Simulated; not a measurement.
# Moving the knobs of a GW run on SnS (puckered monolayer (GeS type))

Aim: change settings of a G0W0 run on SnS (puckered monolayer (GeS type)) and see what moves.

Main program and level: unnamed code; G0W0 on PBE, plane waves, PAW; PAW set soft_1.

In doubt: GW ran without a cut-off Coulomb interaction for the vacuum (step 4), so the values of those runs are not to be relied on.

### 1. Set-up

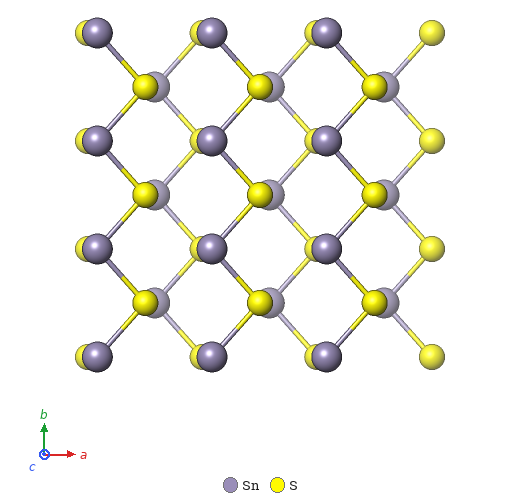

The cell as given, from above (tin purple, sulfur yellow). 3×3×1 cells are drawn. Some periodic images of atoms are drawn too.

The cell holds 4 atoms: 2 Sn and 2 S. Cell: a = 4.320 Å, b = 4.069 Å, c = 28.900 Å, α = 90.0°, β = 90.0°, γ = 90.0°. Vacuum lies along c.

The structure was relaxed with PBE. The runs that relaxed it are not among those shown. The Coulomb interaction is cut off across the vacuum.

### 2. The base run: 4×4×1 mesh, 618 empty bands, screening to 66 eV, PAW set soft_1 files

G0W0 replaces the xc potential by the self-energy, built once from these orbitals. Only a window of levels is corrected, while the sums run over the empty bands that the input names. This step takes PAW set soft_1 files.

Input file input.yaml:

```yaml
crystal:
  lattice:
    - [4.3204508104, 0.0, 0.0]
    - [0.0, 4.0691825587, 0.0]
    - [0.0, 0.0, 28.9]
  atoms:
    - { symbol: Sn, position: [0.0908277347, 0.0, 0.5493974955] }
    - { symbol: S, position: [0.5091722653, 0.5, 0.5394904104] }
    - { symbol: Sn, position: [0.5908277347, 0.5, 0.4506025045] }
    - { symbol: S, position: [0.0091722653, 0.0, 0.4605095896] }
  periodic: [true, true, false]
kpoints:
  mp_grid: { grid: [4, 4, 1] }
hamiltonian:
  xc: pbe
  pseudopotentials: { kind: paw, paw: { folder: soft_1 } }
scf:
  occupations: { method: fixed }
gw:
  n_empty_bands: 618
  ecut_chi: 66.0
  qp_bands: [v2, c2]
  qp_kpoints: band_edges
  screening: { model: contour_deformation }
```

Launch:

```sh
> dft run input.yaml --threads 3 --pin off --max-ram 92160MiB --backend cuda --events-out ev --progress --plain --runs-dir out --devices 1 --max-vram 13GiB
```

Numbers of over 12 decimals in the logs are rounded to 6 here.

Output:

```text
GPUs: using 1 of 1 available (devices: 1).
Engine: dft, x86_64-unknown-linux-gnu
Pseudopotentials: kind: paw
Pseudopotential: Sn, paw, valence charge 14, recommended cutoff 420 eV (normal), soft_1/Sn.paw
Pseudopotential: S, paw, valence charge 6, recommended cutoff 420 eV (normal), soft_1/S.paw
Functional definition: PBE
  parameter kappa = 0.804
  parameter beta = 0.066725
  exchange = pbe_x(kappa = kappa, mu = beta*pi^2/3)
  correlation = pbe_c(beta = beta)
device memory: the entry about to start is reckoned to put 1.9 GiB on a device that reports 58.6 GiB free (of which the cap on the GPU budget leaves the run 13.0 GiB)
GPU FFT provider: cuFFT
GPU libraries: cuBLAS 13.8.2, cuFFT 12.4.0, cuSOLVER 12.3.4
Crystal: 4 atoms, lattice volume = 508.082 Å³
Basis set: ecut = 420 eV, 9895 PW (Γ)
Bands: 24, of which v1, the nominal top of the filled ones, is band 20 counted from 1 (19 counted from 0)
Symmetry: 4 space group operations
Space group: Pmn21 (ITA 31), of the structure as read, at distance tolerance 8.0e-5 Å
k-points: 9 of 16 (time reversal used)
Non-local potential: Sn, projectors of the file, l = 0: 2, l = 1: 2, l = 2: 2, l = 3: 1
Non-local potential: S, projectors of the file, l = 0: 2, l = 1: 2, l = 2: 1
PAW form: soft (Blöchl's): semilocal exchange-correlation on the pseudo side does not see the compensation charge
PAW one-centre angular grid: Sn, 590 points (default); XC on 64 Gauss nodes
PAW one-centre angular grid: S, 110 points (default); XC on 64 Gauss nodes
Initial density: superposition of atomic densities (neutral atoms: chi_scale 0, normalization atom)
Initial wavefunctions: pseudopotential atomic-orbital guess
GPU buffer pool allocated for 180000 grid points (all kernels)
GPU transforms: local potential and band sums: pruned to the plane-wave sphere, on 30×27×200
Functional: x = pbe(κ = 0.804, μ = 0.219515), c = pbe(β = 0.066725)
SCF iter   1: F=—  HF=-13855.250853 eV  |F-HF|=—  |Δ(HF+E_count)|=         —  Δρ=1.65e-2  dr2=3.18e0  ethr=3.10e-3  ⟨swp⟩=8.0  Hψ=1148  notcnv=0  defer=17
preconditioner: auto → Resta (q_TF=auto, 1.786 Å⁻¹)  ε∞=1.4  [insulator: Δε(μ)=2.268 eV  Ē_g=15.908 eV  n_scr=52 (ndim 8)  ℏωp=10.4 eV  f_vac=0.739  ε∞_Penn≈1.4  vacuum switching on, ρ_ref=1.8e-2 e/Å³]
SCF iter   2: F=—  HF=-13854.452725 eV  |F-HF|=—  |Δ(HF+E_count)|=   7.98e-1  Δρ=7.84e-3  dr2=3.72e-1  ethr=3.10e-3  ⟨swp⟩=4.3  Hψ=505  notcnv=0  defer=17
SCF iter   3: F=—  HF=-13854.380658 eV  |F-HF|=—  |Δ(HF+E_count)|=   7.21e-2  Δρ=3.39e-3  dr2=4.92e-2  ethr=9.30e-4  ⟨swp⟩=4.1  Hψ=479  notcnv=0  defer=18
SCF iter   4: F=—  HF=-13854.383275 eV  |F-HF|=—  |Δ(HF+E_count)|=   2.62e-3  Δρ=8.96e-4  dr2=7.35e-3  ethr=1.23e-4  ⟨swp⟩=3.9  Hψ=465  notcnv=0  defer=18
[...]
k-point 1: bands = [... 16 lower, -7.1264, -6.2719, -5.4283, -5.1314, -2.4307, -2.2777, -1.3480, -1.0142]
  k-point 2: bands = [... 16 lower, -6.4883, -6.4883, -5.1694, -5.1694, -2.8592, -2.8592, -1.8456, -1.8456]
  k-point 8: bands = [... 16 lower, -7.8374, -7.8374, -6.0995, -6.0995, -1.0119, -1.0119, -0.1406, -0.1406]
  ° read free of the cell's end (the report's vacuum.weakly_bound_levels)
--- G₀W₀: contour deformation, 6 samples at zero and on the imaginary axis and 1 off it, 16 q-points, 618 empty bands' worth ---
  eigenvalues of the whole cell's RPA ε∞ on this k-mesh (on a slab, of 1 + 4πα/V) = 1.1761, 2.8432, 2.8545; static W/v taken at q = 0 is 0.543532
  band pass: the eigensolver left bands unlocked in 1 slot; of largest residual, k=6: 1 band unlocked, the lowest band 642 (counted from 1), max residual 2.42e-4 eV over all its bands; `*` marks the rows of those k-points, and any row can be off: every row's sums read bands of every k-point
  gw.qp_kpoints: band_edges: 6 of 9 stored k-points solved, in 1 pass; an edge of the gap read off the rows below is read off those points alone
    valence top: of the k-points left out ik 7 came nearest to being solved in a further pass, in band 20 (counted from 1, as in the quasiparticle table): it holds the edge there only if its correction is more favourable than any solved in that band by at least 0.915 eV; those differ by 0.102 eV
    conduction bottom: of the k-points left out ik 5 came nearest to being solved in a further pass, in band 21 (counted from 1, as in the quasiparticle table): it holds the edge there only if its correction is more favourable than any solved in that band by at least 0.952 eV; those differ by 0.117 eV
    ik  band        ε_KS         Σx   Σc(E_QP)       V_xc       Z   E_QP_lin       E_QP  E_QP is
     0    19     -6.3280   -16.7248     2.3312   -13.8724  0.6964    -6.8617    -6.8491  root
     0    20     -4.8059   -17.1445     1.5592   -15.1105  0.7229    -5.2872    -5.2806  root
     0    21     -2.9225    -5.4173    -2.9140    -8.7068  0.7713    -2.5433    -2.5471  root
     0    22     -1.2363    -6.1840    -3.7455   -10.3545  0.7484    -0.8058    -0.8114  root
     1    19     -5.4283   -16.2696     1.3771   -14.4093  0.7251    -5.9183    -5.9114  root
     1    20     -5.1314   -16.2794     1.4781   -14.2679  0.7234    -5.6738    -5.6648  root
     1    21     -2.4307    -5.7429    -3.0734    -9.2435  0.7647    -1.9980    -2.0034  root
     1    22     -2.2777    -7.8459    -3.3137   -11.6727  0.7510    -1.7570    -1.7646  root
[...]
4    19     -5.7582   -15.7712     1.4710   -13.7586  0.7203    -6.3102    -6.2998  root
     4    20     -4.9712   -16.1584     1.2808   -14.3690  0.7279    -5.4873    -5.4797  root
     4    21     -2.5379    -7.1308    -3.2076   -10.8216  0.7583    -2.0481    -2.0547  root
     4    22     -1.7181    -8.7566    -3.3491   -12.6974  0.7414    -1.1144    -1.1265  root
     6    19     -4.9486   -15.1465     0.8271   -13.8551  0.7353    -5.4187    -5.4130  root *
     6    20     -4.9486   -15.1465     0.8271   -13.8551  0.7353    -5.4187    -5.4130  root *
     6    21     -2.6972    -8.9101    -2.9574   -12.3600  0.7514    -2.1983    -2.2047  root *
     6    22     -2.6972    -8.9101    -2.9574   -12.3600  0.7514    -2.1983    -2.2047  root *
[key lines of the parts left out:]
SCF converged after 8 iterations
Free energy (F): -13854.382498 eV
Fermi energy:    -4.805911 eV
```

Elapsed: 23 s, on 1 × NVIDIA H100 80GB HBM3 (shared by 6 runs) with 3 threads of AMD EPYC 7R13 (Zen 3), shared host; peak memory 2.6 GiB.

Numbers from this step:

- bands summed: 638
- plane waves in the screening matrix: 591
- q-points in the mesh: 16
- G0W0 gap on the mesh: 2.733 eV
- k of the valence top: 0, 0, 0
- k of the conduction bottom: 0, 0, 0
- starting gap on the mesh: 1.883 eV
- Z at the valence top: 0.7229
- Z at the conduction bottom: 0.7713
- least direct G0W0 gap on the computed points: 2.733 eV

The gap on the mesh goes from 1.88 eV to 2.73 eV, a correction of +0.85 eV. Between the two edge states, bare exchange in place of the xc potential would open the gap by 5.32 eV, and correlation takes back 4.47 eV.

### 3. Variant: taller cell

The cell differs from the one that the last finished run ended in (c 28.900 → 40.900 Å).

input.yaml, the sections that differ from step 2:

```yaml
crystal:
  lattice:
    - [4.3204508104, 0.0, 0.0]
    - [0.0, 4.0691825587, 0.0]
    - [0.0, 0.0, 40.9]
  atoms:
    - { symbol: Sn, position: [0.0908277347, 0.0, 0.5349043428] }
    - { symbol: S, position: [0.5091722653, 0.5, 0.5279039819] }
    - { symbol: Sn, position: [0.5908277347, 0.5, 0.4650956572] }
    - { symbol: S, position: [0.0091722653, 0.0, 0.4720960181] }
  periodic: [true, true, false]
gw:
  n_empty_bands: 875
  ecut_chi: 66.0
  qp_bands: [v2, c2]
  qp_kpoints: band_edges
  screening: { model: contour_deformation }
# kpoints, hamiltonian, scf: as in step 2
```

Output:

```text
GPUs: using 1 of 1 available (devices: 1).
[...]
GPU FFT provider: cuFFT
GPU libraries: cuBLAS 13.8.2, cuFFT 12.4.0, cuSOLVER 12.3.4
Crystal: 4 atoms, lattice volume = 719.051 Å³
Basis set: ecut = 420 eV, 14035 PW (Γ)
Bands: 24, of which v1, the nominal top of the filled ones, is band 20 counted from 1 (19 counted from 0)
[... 1 set-up line as in the run before ...]
[...]
k-points: 9 of 16 (time reversal used)
[...]
GPU buffer pool allocated for 259200 grid points (all kernels)
[...]
SCF iter   1: F=—  HF=-13855.250354 eV  |F-HF|=—  |Δ(HF+E_count)|=         —  Δρ=1.39e-2  dr2=3.18e0  ethr=3.10e-3  ⟨swp⟩=8.1  Hψ=1124  notcnv=0  defer=16
[...]
SCF iter   9: F=-13854.382494 eV  HF=-13854.382494 eV  |F-HF|=2.35e-9  |Δ(HF+E_count)|=   8.41e-8  Δρ=1.17e-6  dr2=8.70e-9  ethr=2.50e-10  ⟨swp⟩=13.1  Hψ=1069  notcnv=0
SCF 1 converged in 9 iterations: F = -13854.382494 eV  dr2 = 8.70e-9
[...]
NSCF: frozen V_eff on 9 k-points, pencils in batches of 32, up to order 96
[...]
NSCF: frozen V_eff on 9 k-points
G₀W₀ screening: q 1/9
[... further progress lines ...]
SCF converged after 9 iterations
Free energy (F): -13854.382494 eV
[...]
Internal energy: -13854.382494 eV  (E = F + TS)
E sigma→0 (E₀):  -13854.382494 eV
Fermi energy:    -4.806055 eV
[...]
--- Band table (eV; the first three rows and the last of 9) ---
  k-point 0: bands = [... 16 lower, -7.6002, -6.3450, -6.3281, -4.8061, -2.9227, -1.2364 (-1.2364°), -0.8403, -0.5437]
  k-point 1: bands = [... 16 lower, -7.1265, -6.2721, -5.4284, -5.1316, -2.4308, -2.2778, -1.3481, -1.0143]
  k-point 2: bands = [... 16 lower, -6.4884, -6.4884, -5.1695, -5.1695, -2.8593, -2.8593, -1.8457, -1.8457]
  k-point 8: bands = [... 16 lower, -7.8375, -7.8375, -6.0997, -6.0997, -1.0120, -1.0120, -0.1407, -0.1407]
  ° read free of the cell's end (the report's vacuum.weakly_bound_levels)
[...]
bands read: the sum over 895 bands ends inside a degenerate multiplet in 5 slots, whose members it reads at an even weight; the widest, k=2: bands 895 to 896 (counted from 1) at 1/2 each
[...]
0    19     -6.3281   -16.7249     2.3295   -13.8724  0.6964    -6.8636    -6.8509  root
     0    20     -4.8061   -17.1445     1.5575   -15.1105  0.7229    -5.2891    -5.2825  root
     0    21     -2.9227    -5.4172    -2.9153    -8.7067  0.7713    -2.5447    -2.5485  root
     0    22     -1.2364    -6.1840    -3.7472   -10.3544  0.7484    -0.8077    -0.8132  root
     1    19     -5.4284   -16.2696     1.3752   -14.4093  0.7251    -5.9204    -5.9134  root
     1    20     -5.1316   -16.2795     1.4763   -14.2679  0.7234    -5.6758    -5.6668  root
     1    21     -2.4308    -5.7428    -3.0747    -9.2435  0.7646    -1.9996    -2.0049  root
     1    22     -2.2778    -7.8459    -3.3155   -11.6727  0.7510    -1.7590    -1.7665  root
[...]
6    19     -4.9488   -15.1466     0.8251   -13.8551  0.7353    -5.4209    -5.4151  root
     6    20     -4.9488   -15.1466     0.8251   -13.8551  0.7353    -5.4209    -5.4151  root
     6    21     -2.6973    -8.9101    -2.9594   -12.3600  0.7514    -2.2005    -2.2068  root
     6    22     -2.6973    -8.9101    -2.9594   -12.3600  0.7514    -2.2005    -2.2068  root
```

Elapsed: 60 s, on 1 × NVIDIA H100 80GB HBM3 (shared by 6 runs) with 3 threads; peak memory 4.3 GiB.

The G0W0 gap on the mesh is 2.734 eV.

Against the base:

| setting | base | variant |
| --- | --- | --- |
| empty bands | 618 | 875 |
| cell height (Å) | 28.9 | 40.9 |

| quantity | variant | base |
| --- | --- | --- |
| starting gap on the mesh | 1.883 | 1.883 |
| G0W0 gap on the mesh | 2.734 | 2.733 |
| least direct G0W0 gap on the computed points | 2.734 | 2.733 |
| Z at the valence top | 0.723 | 0.723 |
| Z at the conduction bottom | 0.771 | 0.771 |

### 4. Variant: repeated sheets, Coulomb interaction not cut

The cell differs from the one that the last finished run ended in (c 40.900 → 26.800 Å).

input.yaml, the sections that differ from step 3:

```yaml
crystal:
  lattice:
    - [4.3204508104, 0.0, 0.0]
    - [0.0, 4.0691825587, 0.0]
    - [0.0, 0.0, 26.8]
  atoms:
    - { symbol: Sn, position: [0.0908277347, 0.0, 0.5532681948] }
    - { symbol: S, position: [0.5091722653, 0.5, 0.5425848082] }
    - { symbol: Sn, position: [0.5908277347, 0.5, 0.4467318052] }
    - { symbol: S, position: [0.0091722653, 0.0, 0.4574151918] }
  periodic: [true, true, true]
gw:
  n_empty_bands: 573
  ecut_chi: 66.0
  qp_bands: [v2, c2]
  qp_kpoints: band_edges
  screening: { model: contour_deformation }
# kpoints, hamiltonian, scf: as in step 3
```

Output:

```text
GPUs: using 1 of 1 available (devices: 1).
[...]
GPU FFT provider: cuFFT
GPU libraries: cuBLAS 13.8.2, cuFFT 12.4.0, cuSOLVER 12.3.4
Crystal: 4 atoms, lattice volume = 471.163 Å³
Basis set: ecut = 420 eV, 9187 PW (Γ)
Bands: 24, of which v1, the nominal top of the filled ones, is band 20 counted from 1 (19 counted from 0)
[... 1 set-up line as in the run before ...]
[...]
k-points: 9 of 16 (time reversal used)
[...]
GPU buffer pool allocated for 162000 grid points (all kernels)
[...]
SCF iter   1: F=—  HF=-13855.247860 eV  |F-HF|=—  |Δ(HF+E_count)|=         —  Δρ=1.72e-2  dr2=3.19e0  ethr=3.10e-3  ⟨swp⟩=6.1  Hψ=958  notcnv=0  defer=15
[...]
SCF iter   8: F=-13854.382555 eV  HF=-13854.382555 eV  |F-HF|=3.68e-8  |Δ(HF+E_count)|=   6.88e-7  Δρ=3.03e-6  dr2=3.13e-8  ethr=2.50e-10  ⟨swp⟩=8.9  Hψ=958  notcnv=0
SCF 1 converged in 8 iterations: F = -13854.382555 eV  dr2 = 3.13e-8
[...]
G₀W₀ screening: q 1/9
[... further progress lines ...]
SCF converged after 8 iterations
Free energy (F): -13854.382555 eV
[...]
Internal energy: -13854.382555 eV  (E = F + TS)
E sigma→0 (E₀):  -13854.382555 eV
Fermi energy:    -2.210688 eV
[...]
--- Band table (eV; the first three rows and the last of 9) ---
  k-point 0: bands = [... 16 lower, -5.0048, -3.7496, -3.7327, -2.2107, -0.3272, 1.3589, 1.7546, 2.0511]
  k-point 1: bands = [... 16 lower, -4.5311, -3.6767, -2.8330, -2.5362, 0.1646, 0.3176, 1.2473, 1.5810]
  k-point 2: bands = [... 16 lower, -3.8930, -3.8930, -2.5742, -2.5742, -0.2639, -0.2639, 0.7497, 0.7497]
  k-point 8: bands = [... 16 lower, -5.2421, -5.2421, -3.5043, -3.5043, 1.5834, 1.5834, 2.4547, 2.4547]
[...]
0    19     -3.7327   -16.7401     2.3835   -13.8724  0.6947    -4.2275    -4.2168  root
     0    20     -2.2107   -17.1806     1.6234   -15.1106  0.7211    -2.6631    -2.6574  root
     0    21     -0.3272    -5.3720    -2.9674    -8.7068  0.7689     0.0438     0.0401  root
     0    22      1.3589    -6.1838    -3.7794   -10.3544  0.7465     1.7548     1.7502  root
     1    19     -2.8330   -16.2861     1.4327   -14.4093  0.7233    -3.2829    -3.2772  root
     1    20     -2.5362   -16.3153     1.5419   -14.2680  0.7215    -3.0495    -3.0416  root
     1    21      0.1646    -5.7002    -3.1254    -9.2435  0.7623     0.5877     0.5825  root
     1    22      0.3176    -7.8387    -3.3502   -11.6727  0.7490     0.8080     0.8013  root
[...]
6    19     -2.3534   -15.1771     0.8894   -13.8551  0.7334    -2.7909    -2.7860  root
     6    20     -2.3534   -15.1771     0.8894   -13.8551  0.7334    -2.7909    -2.7860  root
     6    21     -0.1020    -8.8894    -2.9993   -12.3600  0.7494     0.3750     0.3692  root
     6    22     -0.1020    -8.8894    -2.9993   -12.3600  0.7494     0.3750     0.3692  root
```

Run time: 18 s. Hardware: 1 × NVIDIA H100 80GB HBM3 (shared by 6 runs) with 3 threads; peak memory 2.5 GiB.

Against the base:

| setting | base | variant |
| --- | --- | --- |
| empty bands | 618 | 573 |
| cell height (Å) | 28.9 | 26.8 |
| Coulomb cut-off | across the vacuum | none |

| quantity | variant | base |
| --- | --- | --- |
| starting gap on the mesh | 1.883 | 1.883 |
| G0W0 gap on the mesh | 2.697 | 2.733 |
| least direct G0W0 gap on the computed points | 2.697 | 2.733 |
| Z at the valence top | 0.721 | 0.723 |
| Z at the conduction bottom | 0.769 | 0.771 |

### 5. Outcome

```json
{"base": "2.73 eV, 23 s", "taller cell": "2.73 eV, 60 s", "repeated sheets, Coulomb interaction not cut": "2.70 eV, 18 s"}
```

In words: Taller cell: the gap moves by +0.001 eV and the time by a factor of 2.5. The variant differs from the base in empty bands and cell height together, so the change can't be laid to one of them. Repeated sheets, Coulomb interaction not cut: the gap moves by −0.04 eV; such settings are too crude to quote. The variant differs from the base in empty bands, cell height and Coulomb cut-off together, so the change can't be laid to one of them. All runs here use a coarse mesh and modest cutoffs; they test settings and are not final values. The mesh in the plane is coarse for a sheet; gap and any exciton binding can still move on denser ones. The many-body steps are scalar-relativistic: spin-orbit coupling is not in them.

[Paths, hosts, dates, memory and timing lines, banners, echoed tables and standing remarks are left out of the program output.]

[Logs are printed without paths, hosts, clocks, repeated set-up lines and the standing remarks that a program may print on its own settings, such as how far it seeks lower states.]

[Runs of the session that timed out or met a known fault of the program may be left out.]

[Cells called generated may have been cut or substituted from an entry of the Crystallography Open Database or the Materials Project.]

[Hosts, paths, dates, database ids (printed as entryN), source tags and the programs' standing remarks are cut or masked in the printed files.]
